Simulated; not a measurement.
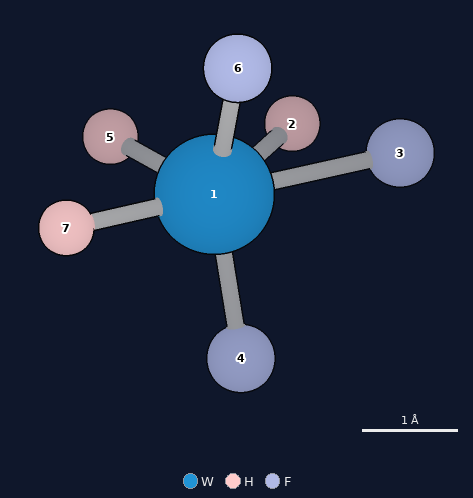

**Figure 1.** The starting structure (ball-and-stick view, seen at a tilt; atoms are numbered from 1 in the order of the input). Sticks mark near contacts.

**Molecular dynamics of WH₃F₃ (part 1 of 3)**

The run: molecular dynamics of WH₃F₃. Method and program: RHF/def2-SVP.

It belongs to a series of runs on one base structure; here: dynamics from the highest image of the converged band. Figures and captions count atoms from 1; the log counts them from 0 in places.

## Input
```yaml
crystal:
  periodic: [false, false, false]
  atoms:
    - { symbol: W, position_ang: [0.179645, 0.000899, -0.171783] }
    - { symbol: H, position_ang: [0.262352, -0.001189, 1.526603] }
    - { symbol: F, position_ang: [1.567202, -0.002213, 1.444847] }
    - { symbol: F, position_ang: [0.596352, 1.758692, -0.421748] }
    - { symbol: H, position_ang: [-1.349148, -0.00055, 0.463765] }
    - { symbol: F, position_ang: [0.597452, -1.756212, -0.425588] }
    - { symbol: H, position_ang: [-0.914354, 0.000572, -1.476495] }
basis:
  gaussian: { orbitals: def2-SVP }
hamiltonian:
  xc: hf
md:
  timestep: 0.5
  n_steps: 200
  ensemble: nve
  temperature: 100.0
  initial_velocities: maxwell_boltzmann
  seed: 6215
```

Run on 1 thread of Arm Neoverse V1, 24 GiB of memory available, shared host.

Command:
```bash
dft run input.yaml --threads 1 --pin off --max-ram 2048MiB --backend cpu --events-out ev --progress --plain --runs-dir out
```

## What the program printed
```
Engine: dft, aarch64-unknown-linux-gnu
Functional definition: HF
  exchange = exact_x
  correlation = 0
933 factors; integrals over basis functions are off by at most 3.5e-4 eV
mean field evaluation 1: about -9957.5838 eV, gradient 5.3e1 eV
mean field evaluation 2: about -9957.7536 eV, gradient 5.3e1 eV
mean field evaluation 4: about -9963.5327 eV, gradient 3.2e0 eV
mean field evaluation 8: about -9963.6257 eV, gradient 5.6e-1 eV
mean field -9963.62942110 eV, -366.1566276348 hartree, gradient 4.8e-5 eV, S^2 0.000000; 0 other end points of the search recorded, 0 dependent functions left out
the calculation of the forces begins
reference -9963.62942110 eV, -366.1566276348 hartree; 22, 22 occupied and 67, 67 virtual orbitals, 933 factors
md step     0: t =     0.00 fs  T =   100.0 K  F+E_penalty+E_count = -9963.62942110 eV  E_kin = 0.064630 eV  conserved = -9963.56479110 eV  (46 SCF iters)
these checks for a lower state are left out or cut short: starts, cluster_reference, orbital_swaps, neighbouring_geometries, increment
933 factors; integrals over basis functions are off by at most 3.4e-4 eV
mean field evaluation 16: about -9963.3721 eV, gradient 6.2e-3 eV
mean field -9963.62936921 eV, -366.1566257278 hartree, gradient 1.6e-5 eV, S^2 0.000000; 0 other end points of the search recorded, 0 dependent functions left out
the calculation of the forces begins
reference -9963.62936921 eV, -366.1566257278 hartree; 22, 22 occupied and 67, 67 virtual orbitals, 933 factors
md step     1: t =     0.50 fs  T =    99.9 K  F+E_penalty+E_count = -9963.62936921 eV  E_kin = 0.064579 eV  conserved = -9963.56479034 eV  (52 SCF iters)
[... from here on the SCF iterations and repeated set-up lines of each step are left out, up to the last step ...]
md step     2: t =     1.00 fs  T =    99.7 K  F+E_penalty+E_count = -9963.62921041 eV  E_kin = 0.064426 eV  conserved = -9963.56478423 eV  (54 SCF iters)
md step     3: t =     1.50 fs  T =    99.5 K  F+E_penalty+E_count = -9963.62905041 eV  E_kin = 0.064277 eV  conserved = -9963.56477293 eV  (54 SCF iters)
md step     4: t =     2.00 fs  T =    99.5 K  F+E_penalty+E_count = -9963.62907854 eV  E_kin = 0.064322 eV  conserved = -9963.56475653 eV  (53 SCF iters)
md step     5: t =     2.50 fs  T =   100.3 K  F+E_penalty+E_count = -9963.62956429 eV  E_kin = 0.064829 eV  conserved = -9963.56473562 eV  (53 SCF iters)
md step     6: t =     3.00 fs  T =   102.3 K  F+E_penalty+E_count = -9963.63085261 eV  E_kin = 0.066142 eV  conserved = -9963.56471026 eV  (52 SCF iters)
md step     7: t =     3.50 fs  T =   106.3 K  F+E_penalty+E_count = -9963.63336221 eV  E_kin = 0.068682 eV  conserved = -9963.56468054 eV  (52 SCF iters)
md step     8: t =     4.00 fs  T =   112.9 K  F+E_penalty+E_count = -9963.63758514 eV  E_kin = 0.072939 eV  conserved = -9963.56464650 eV  (52 SCF iters)
md step     9: t =     4.50 fs  T =   123.0 K  F+E_penalty+E_count = -9963.64408818 eV  E_kin = 0.079480 eV  conserved = -9963.56460827 eV  (52 SCF iters)
md step    10: t =     5.00 fs  T =   137.6 K  F+E_penalty+E_count = -9963.65351374 eV  E_kin = 0.088947 eV  conserved = -9963.56456632 eV  (52 SCF iters)
md step    11: t =     5.50 fs  T =   157.9 K  F+E_penalty+E_count = -9963.66657642 eV  E_kin = 0.102054 eV  conserved = -9963.56452200 eV  (52 SCF iters)
md step    12: t =     6.00 fs  T =   185.0 K  F+E_penalty+E_count = -9963.68404878 eV  E_kin = 0.119571 eV  conserved = -9963.56447754 eV  (51 SCF iters)
md step    13: t =     6.50 fs  T =   220.2 K  F+E_penalty+E_count = -9963.70673065 eV  E_kin = 0.142294 eV  conserved = -9963.56443715 eV  (50 SCF iters)
md step    14: t =     7.00 fs  T =   264.6 K  F+E_penalty+E_count = -9963.73539328 eV  E_kin = 0.170987 eV  conserved = -9963.56440668 eV  (50 SCF iters)
md step    15: t =     7.50 fs  T =   319.2 K  F+E_penalty+E_count = -9963.77069677 eV  E_kin = 0.206303 eV  conserved = -9963.56439347 eV  (49 SCF iters)
md step    16: t =     8.00 fs  T =   384.8 K  F+E_penalty+E_count = -9963.81308396 eV  E_kin = 0.248679 eV  conserved = -9963.56440518 eV  (50 SCF iters)
md step    17: t =     8.50 fs  T =   461.4 K  F+E_penalty+E_count = -9963.86266507 eV  E_kin = 0.298217 eV  conserved = -9963.56444819 eV  (47 SCF iters)
md step    18: t =     9.00 fs  T =   548.6 K  F+E_penalty+E_count = -9963.91911707 eV  E_kin = 0.354592 eV  conserved = -9963.56452550 eV  (49 SCF iters)
md step    19: t =     9.50 fs  T =   645.2 K  F+E_penalty+E_count = -9963.98162725 eV  E_kin = 0.416992 eV  conserved = -9963.56463496 eV  (49 SCF iters)
md step    20: t =    10.00 fs  T =   749.1 K  F+E_penalty+E_count = -9964.04890590 eV  E_kin = 0.484137 eV  conserved = -9963.56476901 eV  (49 SCF iters)
md step    21: t =    10.50 fs  T =   857.7 K  F+E_penalty+E_count = -9964.11927649 eV  E_kin = 0.554361 eV  conserved = -9963.56491581 eV  (48 SCF iters)
md step    22: t =    11.00 fs  T =   968.2 K  F+E_penalty+E_count = -9964.19083046 eV  E_kin = 0.625769 eV  conserved = -9963.56506172 eV  (47 SCF iters)
md step    23: t =    11.50 fs  T =  1077.5 K  F+E_penalty+E_count = -9964.26161403 eV  E_kin = 0.696420 eV  conserved = -9963.56519417 eV  (47 SCF iters)
md step    24: t =    12.00 fs  T =  1182.9 K  F+E_penalty+E_count = -9964.32980841 eV  E_kin = 0.764505 eV  conserved = -9963.56530375 eV  (47 SCF iters)
md step    25: t =    12.50 fs  T =  1281.9 K  F+E_penalty+E_count = -9964.39387256 eV  E_kin = 0.828488 eV  conserved = -9963.56538500 eV  (48 SCF iters)
md step    26: t =    13.00 fs  T =  1372.7 K  F+E_penalty+E_count = -9964.45263505 eV  E_kin = 0.887199 eV  conserved = -9963.56543643 eV  (49 SCF iters)
md step    27: t =    13.50 fs  T =  1454.2 K  F+E_penalty+E_count = -9964.50533497 eV  E_kin = 0.939877 eV  conserved = -9963.56545847 eV  (48 SCF iters)
md step    28: t =    14.00 fs  T =  1525.9 K  F+E_penalty+E_count = -9964.55162542 eV  E_kin = 0.986171 eV  conserved = -9963.56545429 eV  (51 SCF iters)
md step    29: t =    14.50 fs  T =  1587.7 K  F+E_penalty+E_count = -9964.59154370 eV  E_kin = 1.026116 eV  conserved = -9963.56542767 eV  (51 SCF iters)
md step    30: t =    15.00 fs  T =  1640.2 K  F+E_penalty+E_count = -9964.62546211 eV  E_kin = 1.060078 eV  conserved = -9963.56538379 eV  (51 SCF iters)
md step    31: t =    15.50 fs  T =  1684.5 K  F+E_penalty+E_count = -9964.65402097 eV  E_kin = 1.088693 eV  conserved = -9963.56532800 eV  (51 SCF iters)
md step    32: t =    16.00 fs  T =  1721.8 K  F+E_penalty+E_count = -9964.67805393 eV  E_kin = 1.112788 eV  conserved = -9963.56526559 eV  (51 SCF iters)
md step    33: t =    16.50 fs  T =  1753.5 K  F+E_penalty+E_count = -9964.69851152 eV  E_kin = 1.133311 eV  conserved = -9963.56520091 eV  (51 SCF iters)
md step    34: t =    17.00 fs  T =  1781.3 K  F+E_penalty+E_count = -9964.71639060 eV  E_kin = 1.151253 eV  conserved = -9963.56513788 eV  (52 SCF iters)
md step    35: t =    17.50 fs  T =  1806.6 K  F+E_penalty+E_count = -9964.73267115 eV  E_kin = 1.167592 eV  conserved = -9963.56507946 eV  (52 SCF iters)
md step    36: t =    18.00 fs  T =  1830.8 K  F+E_penalty+E_count = -9964.74826343 eV  E_kin = 1.183235 eV  conserved = -9963.56502801 eV  (47 SCF iters)
md step    37: t =    18.50 fs  T =  1855.1 K  F+E_penalty+E_count = -9964.76396412 eV  E_kin = 1.198979 eV  conserved = -9963.56498529 eV  (54 SCF iters)
md step    38: t =    19.00 fs  T =  1880.7 K  F+E_penalty+E_count = -9964.78042124 eV  E_kin = 1.215469 eV  conserved = -9963.56495269 eV  (53 SCF iters)
md step    39: t =    19.50 fs  T =  1908.1 K  F+E_penalty+E_count = -9964.79810712 eV  E_kin = 1.233176 eV  conserved = -9963.56493096 eV  (53 SCF iters)
md step    40: t =    20.00 fs  T =  1937.8 K  F+E_penalty+E_count = -9964.81730064 eV  E_kin = 1.252380 eV  conserved = -9963.56492044 eV  (53 SCF iters)
md step    41: t =    20.50 fs  T =  1969.9 K  F+E_penalty+E_count = -9964.83807841 eV  E_kin = 1.273158 eV  conserved = -9963.56492084 eV  (53 SCF iters)
md step    42: t =    21.00 fs  T =  2004.3 K  F+E_penalty+E_count = -9964.86031672 eV  E_kin = 1.295385 eV  conserved = -9963.56493131 eV  (53 SCF iters)
md step    43: t =    21.50 fs  T =  2040.5 K  F+E_penalty+E_count = -9964.88370435 eV  E_kin = 1.318754 eV  conserved = -9963.56494995 eV  (56 SCF iters)
md step    44: t =    22.00 fs  T =  2077.7 K  F+E_penalty+E_count = -9964.90776886 eV  E_kin = 1.342795 eV  conserved = -9963.56497432 eV  (56 SCF iters)
md step    45: t =    22.50 fs  T =  2115.0 K  F+E_penalty+E_count = -9964.93191656 eV  E_kin = 1.366914 eV  conserved = -9963.56500226 eV  (59 SCF iters)
md step    46: t =    23.00 fs  T =  2151.4 K  F+E_penalty+E_count = -9964.95548224 eV  E_kin = 1.390453 eV  conserved = -9963.56502882 eV  (57 SCF iters)
md step    47: t =    23.50 fs  T =  2185.9 K  F+E_penalty+E_count = -9964.97779842 eV  E_kin = 1.412749 eV  conserved = -9963.56504981 eV  (58 SCF iters)
md step    48: t =    24.00 fs  T =  2217.6 K  F+E_penalty+E_count = -9964.99827031 eV  E_kin = 1.433209 eV  conserved = -9963.56506151 eV  (58 SCF iters)
md step    49: t =    24.50 fs  T =  2245.7 K  F+E_penalty+E_count = -9965.01645202 eV  E_kin = 1.451394 eV  conserved = -9963.56505792 eV  (57 SCF iters)
md step    50: t =    25.00 fs  T =  2270.0 K  F+E_penalty+E_count = -9965.03212659 eV  E_kin = 1.467088 eV  conserved = -9963.56503819 eV  (59 SCF iters)
md step    51: t =    25.50 fs  T =  2290.5 K  F+E_penalty+E_count = -9965.04535176 eV  E_kin = 1.480351 eV  conserved = -9963.56500055 eV  (59 SCF iters)
md step    52: t =    26.00 fs  T =  2307.8 K  F+E_penalty+E_count = -9965.05648068 eV  E_kin = 1.491533 eV  conserved = -9963.56494794 eV  (60 SCF iters)
md step    53: t =    26.50 fs  T =  2322.8 K  F+E_penalty+E_count = -9965.06612377 eV  E_kin = 1.501237 eV  conserved = -9963.56488703 eV  (87 SCF iters)
md step    54: t =    27.00 fs  T =  2336.7 K  F+E_penalty+E_count = -9965.07505188 eV  E_kin = 1.510224 eV  conserved = -9963.56482801 eV  (61 SCF iters)
md step    55: t =    27.50 fs  T =  2350.7 K  F+E_penalty+E_count = -9965.08404551 eV  E_kin = 1.519263 eV  conserved = -9963.56478293 eV  (60 SCF iters)
md step    56: t =    28.00 fs  T =  2365.7 K  F+E_penalty+E_count = -9965.09371698 eV  E_kin = 1.528954 eV  conserved = -9963.56476259 eV  (61 SCF iters)
md step    57: t =    28.50 fs  T =  2382.1 K  F+E_penalty+E_count = -9965.10435048 eV  E_kin = 1.539578 eV  conserved = -9963.56477291 eV  (61 SCF iters)
md step    58: t =    29.00 fs  T =  2399.8 K  F+E_penalty+E_count = -9965.11581303 eV  E_kin = 1.551000 eV  conserved = -9963.56481307 eV  (60 SCF iters)
md step    59: t =    29.50 fs  T =  2417.9 K  F+E_penalty+E_count = -9965.12757129 eV  E_kin = 1.562697 eV  conserved = -9963.56487406 eV  (63 SCF iters)
md step    60: t =    30.00 fs  T =  2435.2 K  F+E_penalty+E_count = -9965.13882284 eV  E_kin = 1.573881 eV  conserved = -9963.56494184 eV  (62 SCF iters)
md step    61: t =    30.50 fs  T =  2450.4 K  F+E_penalty+E_count = -9965.14870399 eV  E_kin = 1.583703 eV  conserved = -9963.56500077 eV  (62 SCF iters)
md step    62: t =    31.00 fs  T =  2462.4 K  F+E_penalty+E_count = -9965.15651576 eV  E_kin = 1.591476 eV  conserved = -9963.56503929 eV  (73 SCF iters)
md step    63: t =    31.50 fs  T =  2470.8 K  F+E_penalty+E_count = -9965.16189822 eV  E_kin = 1.596847 eV  conserved = -9963.56505096 eV  (60 SCF iters)
md step    64: t =    32.00 fs  T =  2475.4 K  F+E_penalty+E_count = -9965.16491392 eV  E_kin = 1.599877 eV  conserved = -9963.56503679 eV  (72 SCF iters)
md step    65: t =    32.50 fs  T =  2477.2 K  F+E_penalty+E_count = -9965.16601824 eV  E_kin = 1.601013 eV  conserved = -9963.56500486 eV  (58 SCF iters)
md step    66: t =    33.00 fs  T =  2477.1 K  F+E_penalty+E_count = -9965.16592477 eV  E_kin = 1.600956 eV  conserved = -9963.56496861 eV  (74 SCF iters)
md step    67: t =    33.50 fs  T =  2476.3 K  F+E_penalty+E_count = -9965.16538808 eV  E_kin = 1.600443 eV  conserved = -9963.56494550 eV  (59 SCF iters)
md step    68: t =    34.00 fs  T =  2475.6 K  F+E_penalty+E_count = -9965.16493095 eV  E_kin = 1.599978 eV  conserved = -9963.56495302 eV  (74 SCF iters)
md step    69: t =    34.50 fs  T =  2474.9 K  F+E_penalty+E_count = -9965.16456449 eV  E_kin = 1.599558 eV  conserved = -9963.56500661 eV  (74 SCF iters)
md step    70: t =    35.00 fs  T =  2473.2 K  F+E_penalty+E_count = -9965.16356389 eV  E_kin = 1.598453 eV  conserved = -9963.56511108 eV  (59 SCF iters)
md step    71: t =    35.50 fs  T =  2468.2 K  F+E_penalty+E_count = -9965.16041951 eV  E_kin = 1.595170 eV  conserved = -9963.56524967 eV  (74 SCF iters)
md step    72: t =    36.00 fs  T =  2456.7 K  F+E_penalty+E_count = -9965.15311667 eV  E_kin = 1.587740 eV  conserved = -9963.56537638 eV  (74 SCF iters)
md step    73: t =    36.50 fs  T =  2436.1 K  F+E_penalty+E_count = -9965.13985280 eV  E_kin = 1.574432 eV  conserved = -9963.56542102 eV  (62 SCF iters)
md step    74: t =    37.00 fs  T =  2405.6 K  F+E_penalty+E_count = -9965.12007857 eV  E_kin = 1.554753 eV  conserved = -9963.56532593 eV  (62 SCF iters)
md step    75: t =    37.50 fs  T =  2367.6 K  F+E_penalty+E_count = -9965.09530965 eV  E_kin = 1.530205 eV  conserved = -9963.56510425 eV  (73 SCF iters)
md step    76: t =    38.00 fs  T =  2327.1 K  F+E_penalty+E_count = -9965.06885910 eV  E_kin = 1.503986 eV  conserved = -9963.56487335 eV  (73 SCF iters)
md step    77: t =    38.50 fs  T =  2288.9 K  F+E_penalty+E_count = -9965.04410025 eV  E_kin = 1.479311 eV  conserved = -9963.56478886 eV  (57 SCF iters)
md step    78: t =    39.00 fs  T =  2254.9 K  F+E_penalty+E_count = -9965.02225447 eV  E_kin = 1.457347 eV  conserved = -9963.56490734 eV  (59 SCF iters)
md step    79: t =    39.50 fs  T =  2222.6 K  F+E_penalty+E_count = -9965.00161698 eV  E_kin = 1.436491 eV  conserved = -9963.56512606 eV  (59 SCF iters)
md step    80: t =    40.00 fs  T =  2187.5 K  F+E_penalty+E_count = -9964.97904848 eV  E_kin = 1.413773 eV  conserved = -9963.56527499 eV  (103 SCF iters)
md step    81: t =    40.50 fs  T =  2146.4 K  F+E_penalty+E_count = -9964.95244865 eV  E_kin = 1.387195 eV  conserved = -9963.56525391 eV  (69 SCF iters)
md step    82: t =    41.00 fs  T =  2099.9 K  F+E_penalty+E_count = -9964.92226284 eV  E_kin = 1.357184 eV  conserved = -9963.56507916 eV  (59 SCF iters)
md step    83: t =    41.50 fs  T =  2052.3 K  F+E_penalty+E_count = -9964.89127355 eV  E_kin = 1.326434 eV  conserved = -9963.56483979 eV  (70 SCF iters)
md step    84: t =    42.00 fs  T =  2009.3 K  F+E_penalty+E_count = -9964.86324712 eV  E_kin = 1.298610 eV  conserved = -9963.56463712 eV  (70 SCF iters)
md step    85: t =    42.50 fs  T =  1975.5 K  F+E_penalty+E_count = -9964.84134300 eV  E_kin = 1.276795 eV  conserved = -9963.56454787 eV  (69 SCF iters)
md step    86: t =    43.00 fs  T =  1953.1 K  F+E_penalty+E_count = -9964.82688718 eV  E_kin = 1.262277 eV  conserved = -9963.56460985 eV  (70 SCF iters)
md step    87: t =    43.50 fs  T =  1940.2 K  F+E_penalty+E_count = -9964.81879050 eV  E_kin = 1.253980 eV  conserved = -9963.56481032 eV  (73 SCF iters)
md step    88: t =    44.00 fs  T =  1932.1 K  F+E_penalty+E_count = -9964.81381011 eV  E_kin = 1.248738 eV  conserved = -9963.56507205 eV  (72 SCF iters)
md step    89: t =    44.50 fs  T =  1922.6 K  F+E_penalty+E_count = -9964.80783981 eV  E_kin = 1.242586 eV  conserved = -9963.56525389 eV  (72 SCF iters)
md step    90: t =    45.00 fs  T =  1907.7 K  F+E_penalty+E_count = -9964.79812584 eV  E_kin = 1.232919 eV  conserved = -9963.56520705 eV  (72 SCF iters)
md step    91: t =    45.50 fs  T =  1888.5 K  F+E_penalty+E_count = -9964.78545313 eV  E_kin = 1.220549 eV  conserved = -9963.56490430 eV  (71 SCF iters)
```

Cost: the run behind this (7 atoms in its input) took 6.2 min of wall time on one thread of Arm Neoverse V1. The machine was shared with other jobs. The program was a development build.
